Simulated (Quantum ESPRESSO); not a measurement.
# Energy and gap at +3 % biaxial strain: 1T-CdCl2, 1 layer

Method. Quantum ESPRESSO 7.5 driven by ASE, PBE, GBRV ultrasoft, ESM (bc1); atomic heights clamped; cell area 13.266 Å² at zero strain.

| strain (%) | energy (meV a cell) | gap on the mesh (eV) |
| --- | --- | --- |
| −3 | 55.95 | 4.107 |
| −1.5 | 14.18 | 3.992 |
| 0 | 0.00 | 3.874 |
| +1.5 | 10.22 | 3.756 |

To predict: What are energy and gap at +3 %, and how stiff is the sheet?

By hand: About zero, E'' = (14.18 + 10.22 − 2 × 0.00)/1.5² = 10.84 meV per %² and E' = (10.22 − 14.18)/3 = −1.32 meV per %. With E = A K ε², where K = (C11 + C22)/2 + C12 (C11 + C12 for a hexagonal sheet), K = 10.84 × 10/(2 × 13.266) × 16.02 = 65 N/m. The parabola gives E(+3 %) = 0.00 + 3 × (−1.32) + 4.5 × 10.84 = 44.8 meV. Continuing the last slope, the gap is 2 × 3.756 − 3.874 = 3.638 eV.

**The withheld run.** E = 42.0 meV and the gap 3.625 eV. The parabola misses by +2.9 meV, too high, since bonds soften under tension. The gap's line misses by +0.013 eV.

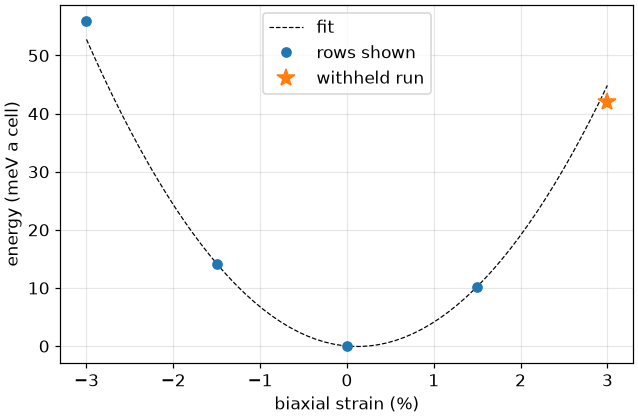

The rows shown, the fit and the withheld run.

Caveats: Clamped heights stiffen sheets with several planes. Semilocal gap, no spin-orbit coupling.

Run time: 3.1 min on 2 MPI ranks of AMD EPYC 9R45 (Zen 5), shared host (Quantum ESPRESSO, whole script of 5 runs, PBE, CdCl2, k-mesh 12×12×1, cutoff 40 Ry).
